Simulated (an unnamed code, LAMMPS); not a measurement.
# Amorphous Al2O3 (175 atoms): from LDA to hybrid functionals, part 3 of 3

What does exact exchange change in amorphous Al2O3 (175 atoms)?

unnamed code; Kohn-Sham DFT, PBE, PAW (set soft_2), plane waves.

The cell: 70 Al and 105 O. The quench rate of 50 K/ps is orders of magnitude faster than experiment. The network of bonds at the start is that of the classical potential that made the cell. The Brillouin zone is sampled at Γ only, in a cell whose shortest periodic width is 12 Å.

So far. Step 6 (Functional LDA): Forces differ from the reference by 107 meV/Å r.m.s., 10 % of their size; the pressure by -9.9 GPa and the gap by -0.12 eV. Step 7 (Functional PBEsol): Forces differ from the reference by 31 meV/Å r.m.s., 2.9 % of their size; the pressure by -4.2 GPa and the gap by -0.11 eV.

**9. The reference in detail**

With the settings judged, the reference run is read for its physics.

Neighbours are counted within 2.23 Å (O-Al).

Length of the force by element and coordination:

```
element  coordination  atoms  mean length of the force (eV/Å)  spread  least  most
     Al           all     70                             1.83   0.763  0.442  4.02
     Al             4     51                             1.88   0.787  0.764  4.02
     Al             5     17                             1.77   0.652  0.442  3.11
     Al             6      2                            0.942   0.238  0.704  1.18
      O           all    105                             1.53   0.828  0.309  5.43
      O             2     16                             1.25   0.502  0.379  2.03
      O             3     87                             1.60   0.868  0.309  5.43
      O             4      2                             1.01   0.274  0.739  1.29
```

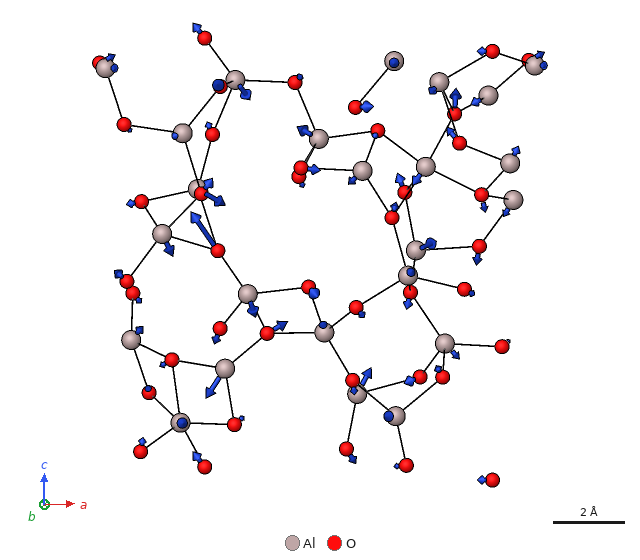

Forces as arrows; the longest in the cell is 5.43 eV/Å. Drawn is a slice 4 Å thick, seen along the normal of the ac plane. Bonds to atoms that aren't drawn are left out.

Löwdin charges by element and coordination (they lack the spilled electrons, 0.041 e an atom on average):

```
element  coordination  atoms  mean charge (e)  spread   least    most
     Al           all     70             1.37  0.0328     1.3    1.44
     Al             4     51             1.38  0.0263    1.31    1.44
     Al             5     17             1.34  0.0188    1.31    1.37
     Al             6      2             1.30  4.0e-4     1.3    1.30
      O           all    105           -0.845  0.0171  -0.890  -0.800
      O             2     16           -0.865  0.0167  -0.890  -0.831
      O             3     87           -0.842   0.014  -0.871  -0.814
      O             4      2           -0.815  0.0152  -0.830  -0.800
```

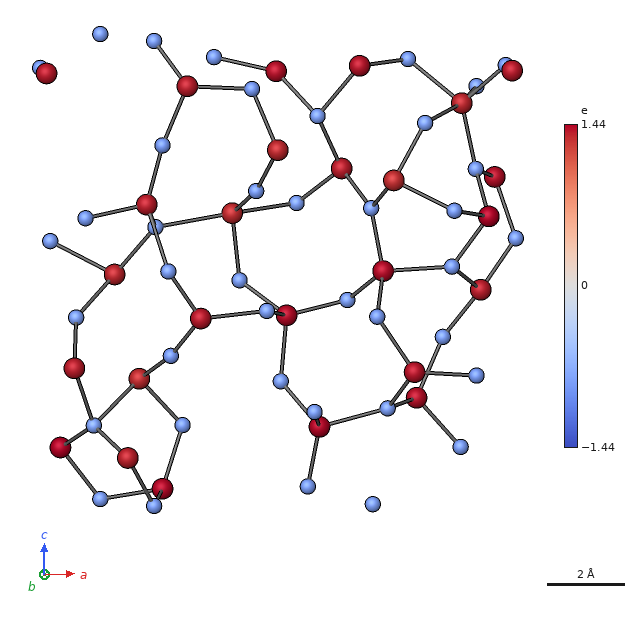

Atoms coloured by Löwdin charge. Drawn is a slice 4 Å thick, seen along the normal of the ac plane. Bonds to atoms that aren't drawn are left out.

Density of states as counts of states in windows of 1 eV (from the Fermi level), total and the larger projections:

```
from (eV)  to (eV)  total   O p  Al p   O s
      -18      -17   60.3   0.4  10.1  47.3
      -17      -16   40.6   0.2   5.8  33.2
      -16      -15    8.9   0.1   1.2   7.3
      -15       -8    0.0   0.0   0.0   0.0
       -8       -7   26.8  20.4   2.0   0.5
       -7       -6   56.6  43.3   5.3   1.3
       -6       -5   79.7  62.9   9.6   1.8
       -5       -4   92.4  76.9  10.4   1.8
       -4       -3  106.7  93.8   8.7   1.6
       -3       -2  107.0  98.4   5.3   1.1
       -2       -1   94.8  89.4   3.0   0.8
       -1        0   62.3  59.5   1.5   0.4
        0        1    3.6   3.4   0.1   0.0
        1        3    0.0   0.0   0.0   0.0
        3        4    2.0   0.0   0.1   0.6
        4        5    0.2   0.0   0.1   0.0
```

The curve was stored every 0.100 eV, coarse against its broadening of 0.08 eV, so these counts are rough.

With fixed occupations the program's Fermi level is the highest filled level; weight inside the gap is the broadening of levels at its edges.

Between -21 and -18 eV lie 100 more states.

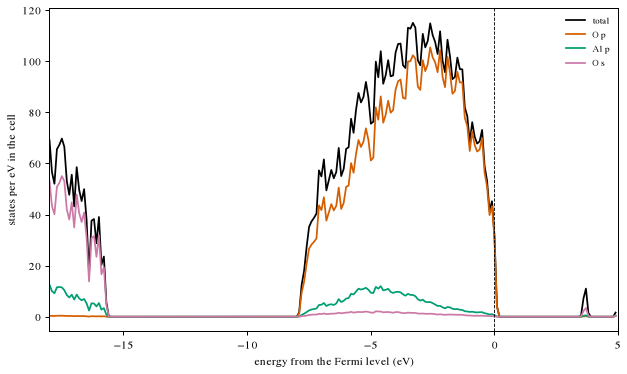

Total and projected density of states, with the broadening of the input.

The levels nearest the highest filled one (over half full), pooled over k-points and spins:

```
level less the highest filled one (eV)  occupation
                                -0.235           2
                                -0.168           2
                                -0.096           2
                               -0.0631           2
                               -0.0431           2
                                     0           2
                                  3.68           0
                                  5.04           0
                                  5.17           0
                                  5.20           0
                                  5.39           0
                                  5.65           0
```

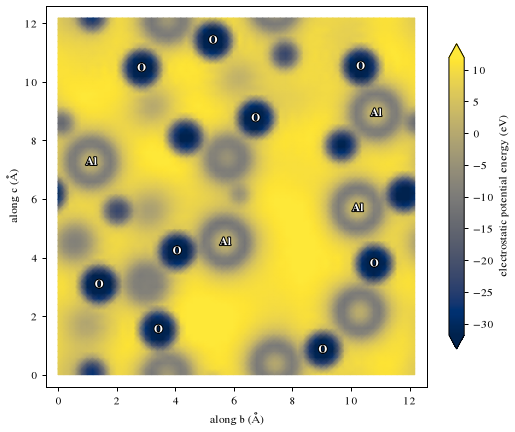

Electrostatic potential energy in the bc plane at fractional x = 0.241, with atoms of Al and O within 0.2 Å of it. With pseudopotentials it is smooth inside the atoms' cores, unlike the true potential. The map starts off the cell's origin, so that atoms lie inside it.

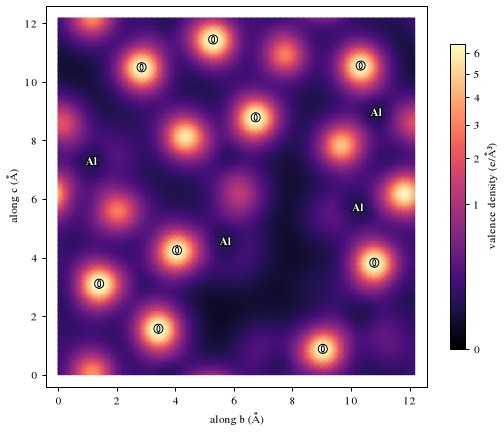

Valence density in the bc plane at fractional x = 0.241, with atoms of Al and O within 0.2 Å of it. It is the smooth field of the valence electrons, not physical close to the nuclei. The map starts off the cell's origin, so that atoms lie inside it. The colour scale is stretched toward low values.

Mean Löwdin charges: Al +1.37, O -0.85 e (they miss 0.85 % of the electrons, so they add up to more than the cell's charge).

**10. Distances and neighbours**

These statistics describe the geometry on which the runs were made.

Density 3.28 g/cm³, 10.32 Å³ an atom.

g(r), total and by pair (bins of 0.2 Å):

```
r (Å)  total   O-O  O-Al  Al-Al
 1.60   0.91  0.00  1.90   0.00
 1.80   2.99  0.00  6.22   0.00
 2.00   0.48  0.00  1.01   0.00
 2.20   0.13  0.00  0.28   0.00
 2.40   0.21  0.35  0.17   0.00
 2.60   1.08  2.50  0.21   0.52
 2.80   1.54  3.06  0.25   2.02
 3.00   1.52  2.22  0.55   2.82
 3.20   1.06  1.03  0.76   2.04
 3.40   0.87  0.43  1.09   1.18
 3.60   0.89  0.45  1.33   0.59
 3.80   0.81  0.45  1.17   0.53
 4.00   0.91  0.51  1.34   0.51
 4.20   1.18  0.68  1.63   0.94
 4.40   1.10  0.78  1.45   0.76
 4.60   1.01  1.12  0.94   0.94
 4.80   0.94  1.32  0.67   0.89
 5.00   0.92  1.27  0.52   1.35
 5.20   1.05  1.56  0.67   1.03
 5.40   1.02  1.31  0.80   1.08
 5.60   1.02  1.10  0.87   1.27
 5.80   1.02  0.87  1.08   1.16
 6.00   0.99  0.68  1.21   1.03
```

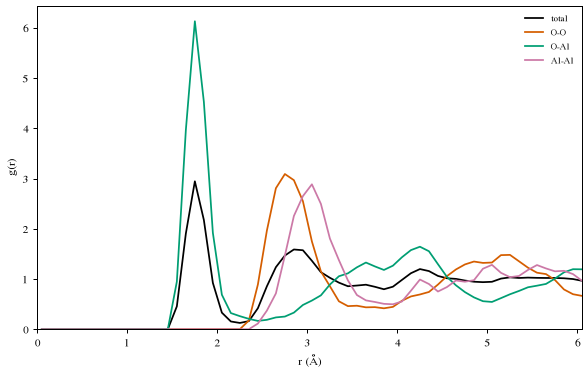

Pair distribution functions, lightly smoothed.

Bonds by pair of elements; cutoffs follow the first minimum of g(r), held within bounds set by covalent radii, and pairs that aren't listed don't count as bonded:

```
pair A-B  cutoff (Å)  bonds  mean length (Å)  spread (Å)  shortest (Å)  B about A  A about B
    O-Al        2.23    301             1.79       0.108          1.60       2.87        4.3
```

How many atoms have how many bonded neighbours:

```
element  mean   2   3   4   5  6
     Al   4.3   0   0  51  17  2
      O  2.87  16  87   2   0  0
```

Oxygen atoms by the number of network formers (Si, P, Ge, B, Al, As, Ga) bound to them:

```
network formers bound to O  O atoms  per cent
                         0        0         0
                         1        0         0
                         2       16      15.2
                         3       87      82.9
                         4        2       1.9
```

Network units: each former by its oxygen neighbours and how many of them bridge to another former:

```
former  O neighbours  bridging O  atoms
    Al             4           4     51
    Al             5           5     17
    Al             6           6      2
```

Rings of the network by King's shortest-path rule, up to 12 atoms, one path for each pair of neighbours; H, halogens, alkali and alkaline-earth atoms are left out, and the last column divides by all other atoms, bonded or not:

```
ring size (atoms)  rings  per network atom
                4     26             0.149
                6     61             0.349
                8    144             0.823
               10     44             0.251
               12      7              0.04
```

First main peaks of g(r), for some of the pairs, lie near 2.8 Å (O-O), 1.8 Å (O-Al) and 3.0 Å (Al-Al). Counting bonds as in the table, 73 % of Al atoms have 4 and 83 % of O atoms have 3 bonded neighbours. 15 % of the oxygens bridge two formers (Al) and 0 % are non-bridging; 83 % join three; 2 % join four. The commonest Al unit has 4 oxygens, 4 of them shared with other formers (51 of 70 atoms). Rings of 8 atoms are the most common (51 % of those counted); sizes run from 4 to 12, where the search stops.

The surroundings of Al65, whose charge lies farthest from its element's mean, nearest first, numbered as they follow in the input and with coordinates relative to it.

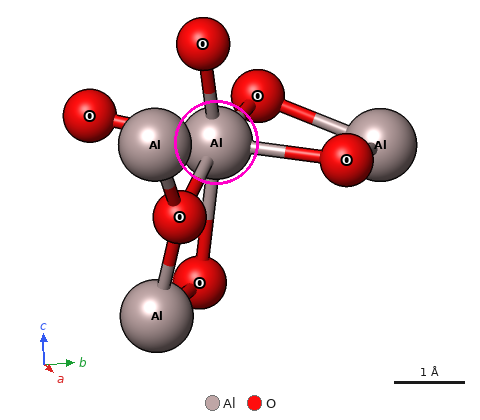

The atoms of the table, within 3.1 Å (arrows a, b, c point along x, y, z); some may hide others; the central atom is ringed.

```
atom      x      y      z  distance (Å)  bonds  Löwdin charge (e)     Fx     Fy  Fz (eV/Å)
Al65   0.00   0.00   0.00          0.00      6               1.30   0.87   0.32       0.74
O111  -1.50   0.98   0.34          1.83      3              -0.83   0.11   0.29       0.00
 O82   0.84  -0.37   1.63          1.88      2              -0.85   0.64  -0.67      -0.54
 O84  -0.88  -1.65   0.33          1.90      3              -0.84   0.66  -0.23      -0.32
 O76   0.84   1.73  -0.20          1.93      3              -0.83  -1.83  -1.04       0.46
O112   1.66  -0.95  -0.71          2.04      3              -0.84  -1.23   0.77      -1.24
O149  -0.44  -0.17  -2.12          2.18      3              -0.84   0.34   0.16       1.12
Al34   0.96  -1.15  -2.29          2.73      4               1.40   0.44  -0.57       0.93
Al68  -0.78   2.61  -0.34          2.75      5               1.33   1.61  -2.18       0.13
Al66   2.61  -1.53   0.57          3.08      4               1.37  -1.12   0.18      -0.41
```

The column of bonds counts only the pairs O-Al within 2.23 Å; other neighbours, such as metal atoms beside each other in a compound, aren't counted, and periodic images can show an atom twice.

**11. What came out**

```json
{
 "free energy per atom": "-556.7279 eV/atom",
 "pressure": "15.14 GPa",
 "r.m.s. force component": "1.063 eV/Å",
 "gap (highest filled to lowest empty level)": "3.676 eV",
 "wall time of the 5 DFT runs": "18 min"
}
```

In words: In order of size, the gap is 3.56 eV (LDA), 3.56 eV (PBEsol), 3.68 eV (PBE), 4.34 eV (r2SCAN) and 5.39 eV (HSE06). Among the changes of functional, dispersion, potentials or spin set against this reference, functional LDA moves the forces most, by 107 meV/Å r.m.s. (10 %). The gap changes by +1.72 eV with HSE06.

Between filled and empty levels lie 3.68 eV (at Γ alone); a semilocal functional tends to put such gaps too low. In a disordered cell it changes from sample to sample, and tail or defect levels can set it. Counting bonds as in the table, 73 % of Al atoms have 4 and 83 % of O atoms have 3 bonded neighbours. 15 % of the oxygens bridge two formers (Al) and 0 % are non-bridging; 83 % join three; 2 % join four.

**Limits.** The force components of 1.1 eV/Å r.m.s. hold both thermal displacement and the mismatch between the potential that made the cell and DFT. The classical run held zero pressure, yet DFT finds 15 GPa in this frame, which points to a density or bond lengths far off those of this functional.

Calculation beside experiment:

```
            quantity    measured   this cell  difference  method of the measurement
             density  3.05 g/cm³  3.28 g/cm³      +7.6 %   mass density measurement
number of O about Al        4.73         4.3      -9.1 %               27Al MAS NMR
```

The cell differs from the measured neighbour counts by up to 9.1 % and density by up to 7.6 %. The density was fixed when the cell was made, not found by DFT. The network comes from the model that made the cell; DFT did not move the atoms, so distances and counts test that model. Our coordination numbers hang on a cutoff, and experiments count neighbours in their own ways.

Wall times in the study that this comes from, which may hold more runs than are used here (Al2O3, 175 atoms), on shared hosts:

| program | run | level | k-mesh | cutoff | hardware | wall time |
| --- | --- | --- | --- | --- | --- | --- |
| unnamed code | SCF and DOS | PBE | 1×1×1 | 420 eV | 4 threads of Arm Neoverse V2 | 49 s |
| unnamed code | SCF and DOS | HSE06 | 1×1×1 | 420 eV | 4 threads of Arm Neoverse V2 | 14 min |
| unnamed code | SCF and DOS | r2SCAN | 1×1×1 | 500 eV | 4 threads of Arm Neoverse V2 | 85 s |
| unnamed code | SCF and DOS | LDA | 1×1×1 | 420 eV | 4 threads of Arm Neoverse V2 | 46 s |
| unnamed code | SCF and DOS | PBEsol | 1×1×1 | 420 eV | 4 threads of Arm Neoverse V2 | 48 s |

[Logs are printed without paths, hosts, clocks, repeated set-up lines and the standing remarks that a program may print on its own settings, such as how far it seeks lower states.]

[Hosts, paths, dates, database ids (printed as entryN), source tags and the programs' standing remarks are cut or masked in the printed files.]
